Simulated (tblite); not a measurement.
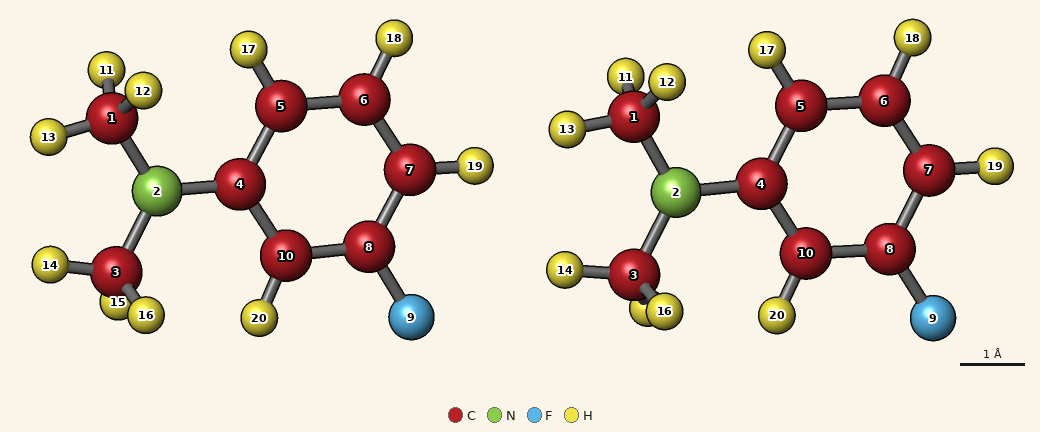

Two geometries of C$_{8}$H$_{10}$FN, drawn at one scale. One is the start of a relaxation, the other its converged end. A ball-and-stick model, seen at a tilt.

These are results of GFN2-xTB geometry optimisation, gas phase (tblite 0.8.0), not measurements. 

Which geometry has the lower energy?

Answer. The left one is the relaxed one. After 49 geometry steps the energy has fallen by 0.351 eV. The largest move after the best rigid fit is that of H15, 0.19 Å. By element the largest moves are H 0.19 Å, F 0.13 Å, C 0.07 Å, N 0.07 Å. Among the contacts that change: N2–C4 1.423 → 1.369 Å, C1–H13 1.126 → 1.087 Å, C3–H16 1.123 → 1.096 Å, N2–C3 1.466 → 1.441 Å. Bond angles that change, for instance: N2–C3–H16 104.3° → 111.6°, C7–C8–C10 117.9° → 123.2°, F9–C8–C10 122.5° → 117.8°. Cost: 0.44 s on 1 thread of Intel(R) Xeon(R) Processor @ 2.70GHz, on a shared host.
